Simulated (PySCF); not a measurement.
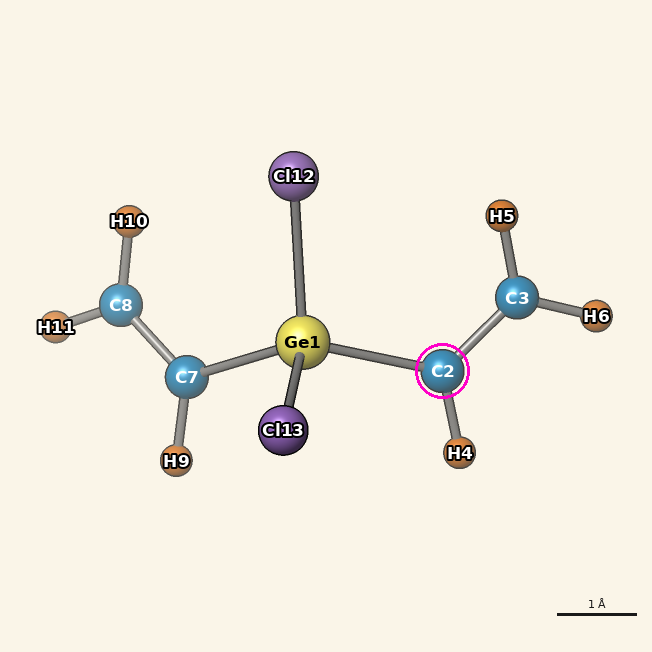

Orthographic view. Atoms fade into the background with distance from the viewer. Computed geometry: PBE0-D3(BJ)/def2-SVP optimisation. No frequency run is at hand to confirm it as a minimum.

Question: Name the neighbours of the circled atom.

Answer: The circled atom is C2; it is bonded to Ge1, C3, H4.

Question: What is the shortest path along bonds from the circled atom to H10?

Answer: C2–Ge1–C7–C8–H10, 4 bonds; through space the two are 4.48 Å apart.

Question: Which atom is farthest from the viewer?

Answer: H11, 1.6 Å behind the mean position.

Question: Which two atoms are farthest apart in space?

Answer: H6 and H11, 6.98 Å.

Run time: the PBE0-D3(BJ)/def2-SVP geometry optimisation behind this needed 5.4 min of wall time on one thread of Intel Xeon at 2.5 GHz. Shared host.
